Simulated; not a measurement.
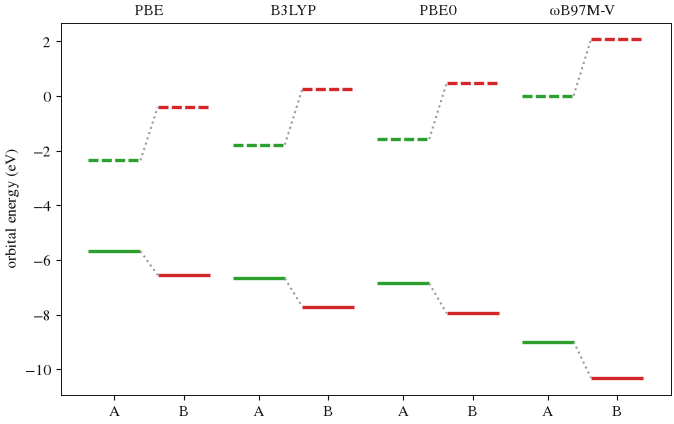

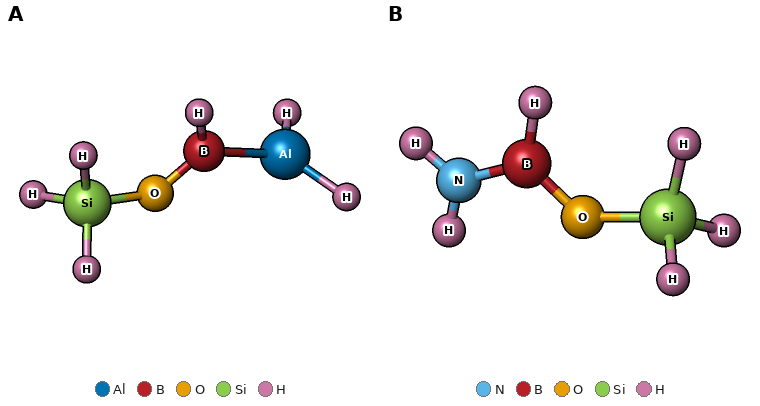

One change: A, AlBSiH₆O (SMILES [AlH2][BH]O[SiH3]), becomes B, BSiNH₆O (SMILES NBO[SiH3]). AlH₂ on B is replaced by NH₂. HOMO (solid) and LUMO (dashed) computed in def2-TZVPP at PBE0-D4/def2-TZVP geometries, both minima by their frequencies, gas phase. Empty levels above zero depend strongly on the basis.

**What does the change do to HOMO and LUMO?**

PBE: the HOMO falls by 0.87 eV, the LUMO rises by 1.96 eV, and the separation goes from 3.33 to 6.16 eV. B3LYP: the HOMO falls by 1.03 eV, the LUMO rises by 2.02 eV, and the separation goes from 4.90 to 7.94 eV. PBE0: the HOMO falls by 1.09 eV, the LUMO rises by 2.04 eV, and the separation goes from 5.28 to 8.42 eV. ωB97M-V: the HOMO falls by 1.33 eV, the LUMO rises by 2.06 eV, and the separation goes from 9.01 to 12.39 eV.

**Do the functionals agree on the effect?**

They agree on the direction for both levels; the HOMO shift lies between −1.33 and −0.87 eV and the LUMO shift between 1.96 and 2.06 eV, while the separations themselves differ by up to 6.2 eV between functionals.

Caveats: one conformer of each flexible molecule.
